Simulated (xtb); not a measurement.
# Frequency calculation of BSiH3SClF

System: BSiH3SClF.
Method: GFN1-xTB (xtb 6.7.1).

The geometry was optimised with GFN1-xTB.

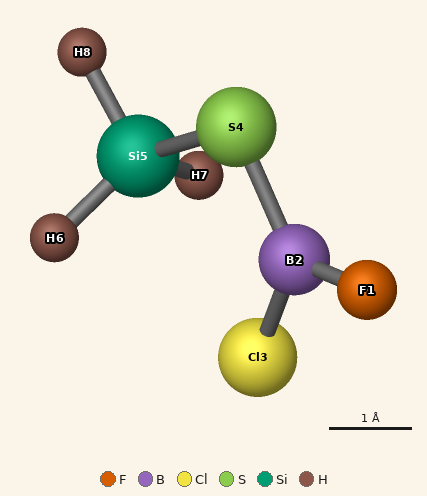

The input geometry (ball-and-stick view, seen at a tilt; atoms are numbered from 1 in the order of the input).

## Input (coord)
```
$coord
      4.316153365907     -3.557182662473      0.662783643690  f
      2.306845372114     -2.055190544098      0.493785436365  b
     -0.227882073369     -2.684412651815      2.562714289389  cl
      2.161223076951      0.470787469428     -1.704136121926  s
     -1.491504138383      1.639979919995     -0.600630551451  si
     -1.644779824352      2.589302735962      1.960061730984  h
     -3.461505828783     -0.187838776788     -1.110705427010  h
     -1.958531052823      3.784573407049     -2.263835205518  h
$end
```

## File input.inp
```
$chrg 0
$spin 0
$hess
   sccacc=3
$end
```

Launched with:
```bash
xtb coord --input input.inp --gfn 1 --hess > coord.out
```

## Output
```
* xtb version 6.7.1
   ID    Z sym.   atoms
    1    9 f      1
    2    5 b      2
    3   17 cl     3
    4   16 s      4
    5   14 si     5
    6    1 h      6-8

           -------------------------------------------------
          |                Calculation Setup                |
           -------------------------------------------------

          program call               : xtb coord --input input.inp --gfn 1 --hess
          coordinate file            : coord
          omp threads                :                     1

           -------------------------------------------------
          |                 G F N 1 - x T B                 |
           -------------------------------------------------

      * Hamiltonian:
        H0-scaling (s, p, d)           1.850000    2.250000    2.000000
        zeta-weighting                 0.000000
      * Dispersion:
        s8                             2.400000
        a1                             0.630000
        a2                             5.000000
        s9                             0.000000
      * Repulsion:
        kExp                           1.500000
        rExp                           1.000000
      * Coulomb:
        alpha                          2.000000
        third order                    atomic
        anisotropic                    false
      * Halogen bond correction:
        rad-scale                      1.300000
        damping                        0.440000

          ...................................................
          :                      SETUP                      :
          :.................................................:
          :  # basis functions                  44          :
          :  # atomic orbitals                  41          :
          :  # shells                           19          :
          :  # electrons                        30          :
          :  # halogen bonds                     1          :
          :  max. iterations                   250          :
          :  Hamiltonian                  GFN1-xTB          :
          :  restarted?                      false          :
          :  GBSA solvation                  false          :
          :  PC potential                    false          :
          :  electronic temp.          300.0000000     K    :
          :  accuracy                    1.0000000          :
          :  -> integral cutoff          0.2500000E+02      :
          :  -> integral neglect         0.1000000E-07      :
          :  -> SCF convergence          0.1000000E-05 Eh   :
          :  -> wf. convergence          0.2000000E-04 e    :
          :  Broyden damping             0.4000000          :
          :  net charge                          0          :
          :  unpaired electrons                  0          :
          ...................................................

 iter      E             dE          RMSdq      gap      omega  full diag
   1    -18.1145838 -0.181146E+02  0.685E+00    6.52       0.0  T
   2    -18.2198473 -0.105264E+00  0.363E+00    5.51       1.0  T
   3    -18.2221815 -0.233422E-02  0.133E+00    5.32       1.0  T
   4    -18.2223088 -0.127337E-03  0.184E-01    5.37       1.0  T
   5    -18.2223886 -0.797592E-04  0.840E-02    5.30       1.0  T
   6    -18.2224370 -0.484022E-04  0.157E-02    5.34       2.3  T
   7    -18.2224381 -0.107250E-05  0.533E-03    5.34       6.6  T
   8    -18.2224380  0.186120E-07  0.389E-03    5.34       9.1  T
   9    -18.2224381 -0.396823E-07  0.326E-03    5.35      10.9  T
  10    -18.2224382 -0.857401E-07  0.460E-05    5.34     768.7  T
  11    -18.2224382 -0.110774E-10  0.160E-05    5.34    2215.0  T

   *** convergence criteria satisfied after 11 iterations ***

         #    Occupation            Energy/Eh            Energy/eV
      -------------------------------------------------------------
         1        2.0000           -0.9436341             -25.6776
       ...           ...                  ...                  ...
         9        2.0000           -0.5101298             -13.8813
        10        2.0000           -0.5073890             -13.8068
        11        2.0000           -0.4828102             -13.1379
        12        2.0000           -0.4741954             -12.9035
        13        2.0000           -0.4651188             -12.6565
        14        2.0000           -0.4602452             -12.5239
        15        2.0000           -0.4563156             -12.4170 (HOMO)
        16                         -0.2599268              -7.0730 (LUMO)
        17                         -0.2010021              -5.4695
        18                         -0.1907537              -5.1907
        19                         -0.1539010              -4.1879
        20                         -0.1410766              -3.8389
       ...                                ...                  ...
        41                          1.5726868              42.7950
      -------------------------------------------------------------
                  HL-Gap            0.1963887 Eh            5.3440 eV
             Fermi-level           -0.3581212 Eh           -9.7450 eV

 SCC (total)                   0 d,  0 h,  0 min,  0.009 sec
 SCC setup                      ...        0 min,  0.000 sec (  0.829%)
 Dispersion                     ...        0 min,  0.000 sec (  0.335%)
 classical contributions        ...        0 min,  0.000 sec (  0.159%)
 integral evaluation            ...        0 min,  0.002 sec ( 24.567%)
 iterations                     ...        0 min,  0.003 sec ( 27.931%)
 molecular gradient             ...        0 min,  0.004 sec ( 44.854%)
 printout                       ...        0 min,  0.000 sec (  1.245%)

         :::::::::::::::::::::::::::::::::::::::::::::::::::::
         ::                     SUMMARY                     ::
         :::::::::::::::::::::::::::::::::::::::::::::::::::::
         :: total energy             -18.137409328883 Eh    ::
         :: gradient norm              0.000033533132 Eh/a0 ::
         :: HOMO-LUMO gap              5.344009415756 eV    ::
         ::.................................................::
         :: SCC energy               -18.222438172131 Eh    ::
         :: -> electrostatic           0.028431794044 Eh    ::
         :: repulsion energy           0.088504949502 Eh    ::
         :: dispersion energy         -0.003476106254 Eh    ::
         :: halogen bond corr.         0.000000000000 Eh    ::
         :: add. restraining           0.000000000000 Eh    ::
         :: total charge               0.000000000000 e     ::
         :::::::::::::::::::::::::::::::::::::::::::::::::::::

           -------------------------------------------------
          |                Numerical Hessian                |
           -------------------------------------------------
step length          :   0.00500
SCC accuracy         :   3.00000
Hessian scale factor :   1.00000
frozen atoms in %    :   0.00000    0
RMS gradient         :   0.00003
estimated CPU  time      0.01 min

writing file <hessian>.

 projected vibrational frequencies (cm⁻¹)
eigval :       -0.00    -0.00     0.00     0.00     0.00     0.00
eigval :       73.41   111.79   251.96   313.61   329.27   419.18
eigval :      538.45   558.49   576.74   608.80   823.25   895.85
eigval :      940.14   944.50  1233.59  2193.40  2233.37  2237.21
           -------------------------------------------------
          |                Property Printout                |
           -------------------------------------------------

    * Orbital Energies and Occupations

         #    Occupation            Energy/Eh            Energy/eV
      -------------------------------------------------------------
         1        2.0000           -0.9436338             -25.6776
       ...           ...                  ...                  ...
         3        2.0000           -0.8717991             -23.7229
         4        2.0000           -0.6309688             -17.1695
         5        2.0000           -0.6246736             -16.9982
         6        2.0000           -0.5838459             -15.8873
         7        2.0000           -0.5820604             -15.8387
         8        2.0000           -0.5599585             -15.2372
         9        2.0000           -0.5101297             -13.8813
        10        2.0000           -0.5073888             -13.8068
        11        2.0000           -0.4828101             -13.1379
        12        2.0000           -0.4741954             -12.9035
        13        2.0000           -0.4651188             -12.6565
        14        2.0000           -0.4602452             -12.5239
        15        2.0000           -0.4563155             -12.4170 (HOMO)
        16                         -0.2599268              -7.0730 (LUMO)
        17                         -0.2010020              -5.4695
        18                         -0.1907538              -5.1907
        19                         -0.1539011              -4.1879
        20                         -0.1410767              -3.8389
        21                         -0.1209846              -3.2922
        22                         -0.0867688              -2.3611
        23                         -0.0854132              -2.3242
        24                         -0.0710950              -1.9346
        25                         -0.0626858              -1.7058
        26                         -0.0600605              -1.6343
       ...                                ...                  ...
        41                          1.5726867              42.7950
      -------------------------------------------------------------
                  HL-Gap            0.1963887 Eh            5.3440 eV
             Fermi-level           -0.3581211 Eh           -9.7450 eV

  Mulliken/CM5 charges         n(s)   n(p)   n(d)
     1f    -0.28143 -0.23066   1.799  5.483  0.000
     2b     0.52355  0.33578   0.892  1.585  0.000
     3cl   -0.10118 -0.02488   1.924  5.193 -0.016
     4s    -0.16386 -0.08099   1.880  4.298 -0.015
     5si    0.24563 -0.04316   1.243  1.836  0.676
     6h    -0.07368  0.01614   1.074  0.000  0.000
     7h    -0.07368  0.01614   1.074  0.000  0.000
     8h    -0.07534  0.01164   1.075  0.000  0.000

Wiberg/Mayer (AO) data.
largest (>0.10) Wiberg bond orders for each atom

 ---------------------------------------------------------------------------
     #   Z sym  total        # sym  WBO       # sym  WBO       # sym  WBO
 ---------------------------------------------------------------------------
     1   9 f    1.144 --     2 b    1.040
     2   5 b    3.292 --     4 s    1.135     1 f    1.040     3 cl   1.020
     3  17 cl   1.343 --     2 b    1.020     5 si   0.208
     4  16 s    2.498 --     5 si   1.217     2 b    1.135
     5  14 si   4.351 --     4 s    1.217     8 h    0.940     6 h    0.940
                             7 h    0.940     3 cl   0.208
     6   1 h    0.992 --     5 si   0.940
     7   1 h    0.992 --     5 si   0.940
     8   1 h    0.987 --     5 si   0.940
 ---------------------------------------------------------------------------

Topologies differ in total number of bonds
Writing topology from bond orders to xtbtopo.mol

 dipole moment from electron density (au)
     X       Y       Z
  -0.0629  -0.0400   0.0734  total (Debye):    0.266

           -------------------------------------------------
          |               Frequency Printout                |
           -------------------------------------------------
 projected vibrational frequencies (cm⁻¹)
eigval :       -0.00    -0.00     0.00     0.00     0.00     0.00
eigval :       73.41   111.79   251.96   313.61   329.27   419.18
eigval :      538.45   558.49   576.74   608.80   823.25   895.85
eigval :      940.14   944.50  1233.59  2193.40  2233.37  2237.21
 reduced masses (amu)
   1: 26.05   2: 25.53   3: 28.35   4: 27.73   5: 29.20   6: 26.48   7: 25.10   8: 29.53
   9: 25.01  10: 24.44  11:  2.09  12: 12.45  13: 26.27  14:  4.49  15: 28.53  16:  5.03
Molecule has the following symmetry elements: (sigma)
It seems to be the Cs point group
  17:  3.15  18:  1.94  19:  1.71  20: 13.49  21: 13.28  22:  1.86  23:  1.46  24:  2.13
 IR intensities (km·mol⁻¹)
   1:  0.00   2:  0.01   3:  0.00   4:  0.00   5:  0.01   6:  0.01   7:  0.45   8: 20.29
   9:  0.16  10: 23.73  11:  1.68  12: 39.91  13: 38.52  14:195.03  15: 73.40  16: 79.69
  17:348.94  18:393.91  19:171.46  20:587.94  21:490.14  22:242.83  23:112.87  24:350.47
 Raman intensities (Ä⁴*amu⁻¹)
   1:  0.00   2:  0.00   3:  0.00   4:  0.00   5:  0.00   6:  0.00   7:  0.00   8:  0.00
   9:  0.00  10:  0.00  11:  0.00  12:  0.00  13:  0.00  14:  0.00  15:  0.00  16:  0.00
  17:  0.00  18:  0.00  19:  0.00  20:  0.00  21:  0.00  22:  0.00  23:  0.00  24:  0.00
 output can be read by thermo (or use thermo option).
 writing <g98.out> molden fake output.
 recommended (thermochemical) frequency scaling factor: 1.0
           -------------------------------------------------
          |             Thermodynamic Functions             |
           -------------------------------------------------

cs  symmetry found (for desy threshold:  0.10E+00) used in thermo

          ...................................................
          :                      SETUP                      :
          :.................................................:
          :  # frequencies                          18      :
          :  # imaginary freq.                       0      :
          :  linear?                             false      :
          :  only rotor calc.                    false      :
          :  symmetry                               cs      :
          :  rotational number                       1      :
          :  scaling factor                  1.0000000      :
          :  rotor cutoff                   50.0000000 cm⁻¹ :
          :  imag. cutoff                  -20.0000000 cm⁻¹ :
          :.................................................:

    mode    ω/cm⁻¹     T·S(HO)/kcal·mol⁻¹    T·S(FR)/kcal·mol⁻¹   T·S(vib)
   ------------------------------------------------------------------------
       1     73.41    -1.21044 ( 82.29%)    -0.94253 ( 17.71%)    -1.16299
       2    111.79    -0.96529 ( 96.15%)    -0.81803 (  3.85%)    -0.95963
       3    251.96    -0.51187 ( 99.85%)    -0.57738 (  0.15%)    -0.51197
   ------------------------------------------------------------------------

   temp. (K)  partition function   enthalpy   heat capacity  entropy
                                   cal/mol     cal/K/mol   cal/K/mol   J/K/mol
 298.15  VIB   29.3                 2513.987     16.737     14.965
         ROT  0.295E+06              888.752      2.981     28.009
         INT  0.863E+07             3402.739     19.718     42.974
         TR   0.141E+28             1481.254      4.968     40.446
         TOT                        4883.9931    24.6862    83.4200   349.0293

       T/K    H(0)-H(T)+PV         H(T)/Eh          T*S/Eh         G(T)/Eh
   ------------------------------------------------------------------------
    298.15    0.778314E-02    0.426004E-01    0.396355E-01    0.296487E-02
   ------------------------------------------------------------------------

         :::::::::::::::::::::::::::::::::::::::::::::::::::::
         ::                  THERMODYNAMIC                  ::
         :::::::::::::::::::::::::::::::::::::::::::::::::::::
         :: total free energy         -18.134444456723 Eh   ::
         ::.................................................::
         :: total energy              -18.137409328884 Eh   ::
         :: zero point energy           0.034817268325 Eh   ::
         :: G(RRHO) w/o ZPVE           -0.031852396163 Eh   ::
         :: G(RRHO) contrib.            0.002964872161 Eh   ::
         :::::::::::::::::::::::::::::::::::::::::::::::::::::

           -------------------------------------------------
          | TOTAL ENERGY              -18.137409328884 Eh   |
          | TOTAL ENTHALPY            -18.094808922204 Eh   |
          | TOTAL FREE ENERGY         -18.134444456723 Eh   |
          | GRADIENT NORM               0.000033509310 Eh/α |
          | HOMO-LUMO GAP               5.344008732894 eV   |
           -------------------------------------------------

------------------------------------------------------------------------
------------------------------------------------------------------------
 total:
 *  cpu-time:     0 d,  0 h,  0 min,  0.355 sec
 * ratio c/w:     1.000 speedup
 SCF:
 *  cpu-time:     0 d,  0 h,  0 min,  0.009 sec
 * ratio c/w:     1.000 speedup
 analytical hessian:
 *  cpu-time:     0 d,  0 h,  0 min,  0.339 sec
 * ratio c/w:     1.000 speedup
```

## File vibspectrum
```
$vibrational spectrum
#  mode     symmetry     wave number   IR intensity    selection rules
#                         cm**(-1)      (km*mol⁻¹)        IR
     1                      -0.00         0.00000          -
     2                      -0.00         0.00000          -
     3                       0.00         0.00000          -
     4                       0.00         0.00000          -
     5                       0.00         0.00000          -
     6                       0.00         0.00000          -
     7        a             73.41         0.45120         YES
     8        a            111.79        20.28871         YES
     9        a            251.96         0.16213         YES
    10        a            313.61        23.73032         YES
    11        a            329.27         1.68418         YES
    12        a            419.18        39.91139         YES
    13        a            538.45        38.52399         YES
    14        a            558.49       195.02673         YES
    15        a            576.74        73.39501         YES
    16        a            608.80        79.69197         YES
    17        a            823.25       348.93924         YES
    18        a            895.85       393.90843         YES
    19        a            940.14       171.46014         YES
    20        a            944.50       587.94303         YES
    21        a           1233.59       490.13521         YES
    22        a           2193.40       242.83423         YES
    23        a           2233.37       112.87089         YES
    24        a           2237.21       350.47306         YES
$end
```

## Standard error
```
normal termination of xtb
```

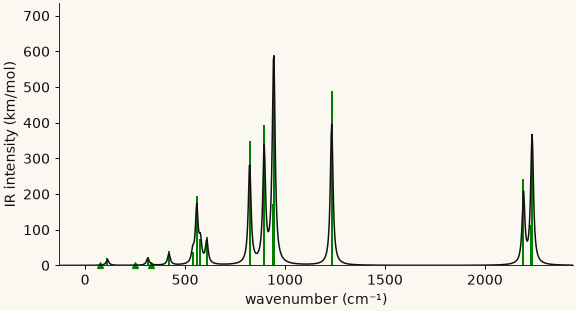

Harmonic infrared spectrum, unscaled: sticks (degenerate modes added up, dark ones marked on the axis) with a Lorentzian envelope of 16 cm⁻¹ full width, scaled to the tallest stick. 18 modes from 73 to 2237 cm⁻¹, none imaginary. The strongest line is at 944 cm⁻¹ (588 km/mol).

## Results in brief

```json
{"quantity": "outcome", "value": "converged"}
{"quantity": "electrons treated", "value": "30"}
{"quantity": "total energy", "value": "−18.137409 hartree"}
{"quantity": "dispersion energy", "value": "−0.003476 hartree"}
{"quantity": "basis functions", "value": "44"}
{"quantity": "HOMO", "value": "−12.42 eV"}
{"quantity": "LUMO", "value": "−7.07 eV"}
{"quantity": "zero-point energy", "value": "0.034817 hartree"}
{"quantity": "dipole moment", "value": "0.27 D"}
{"quantity": "wavenumbers, lowest and highest", "value": "73 and 2237 cm⁻¹"}
{"quantity": "hardware", "value": "1 thread of Intel Xeon (Sapphire Rapids), 16 GiB of memory available, shared host"}
{"quantity": "peak memory", "value": "0.071 GiB"}
```

## Notes

Settings noted for this run: method = gfn1-xtb; task = frequencies; x = {"hess_scc_accuracy": 3}; geo = {"prev": "A"}. These settings are looser than, or depart from, a standard set-up, so the numbers are not reference values for this system.
